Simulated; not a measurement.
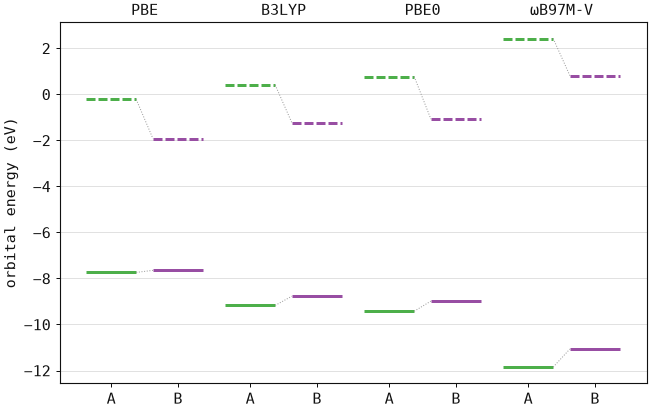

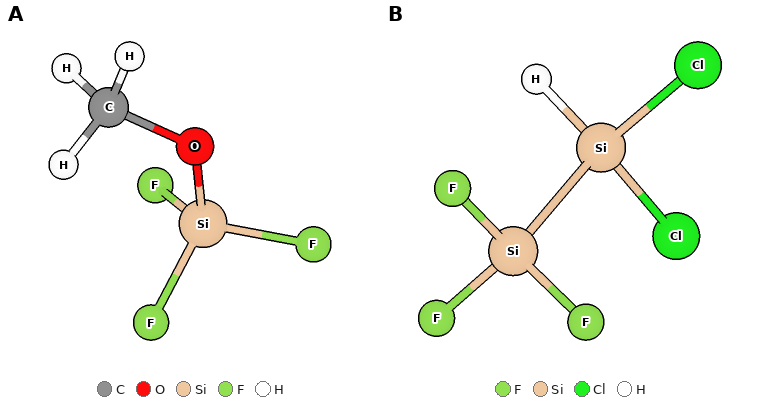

One change: A, CH₃F₃OSi (SMILES CO[Si](F)(F)F), becomes B, Si₂HCl₂F₃ (SMILES F[Si](F)(F)[SiH](Cl)Cl). CH₃O (bound through O) on Si is replaced by SiHCl₂ (bound through Si). HOMO (solid) and LUMO (dashed) computed in def2-TZVPP at PBE0-D4/def2-TZVP geometries, both minima by their frequencies, gas phase. Empty levels above zero depend strongly on the basis.

Q: What does the change do to HOMO and LUMO?

A: PBE: the HOMO rises by 0.09 eV, the LUMO falls by 1.70 eV, and the separation goes from 7.52 to 5.73 eV. B3LYP: the HOMO rises by 0.40 eV, the LUMO falls by 1.64 eV, and the separation goes from 9.58 to 7.53 eV. PBE0: the HOMO rises by 0.44 eV, the LUMO falls by 1.85 eV, and the separation goes from 10.19 to 7.91 eV. ωB97M-V: the HOMO rises by 0.78 eV, the LUMO falls by 1.61 eV, and the separation goes from 14.27 to 11.88 eV.

Q: Do the functionals agree on the effect?

A: They agree on the direction for both levels; the HOMO shift lies between 0.09 and 0.78 eV and the LUMO shift between −1.85 and −1.61 eV, while the separations themselves differ by up to 6.8 eV between functionals.
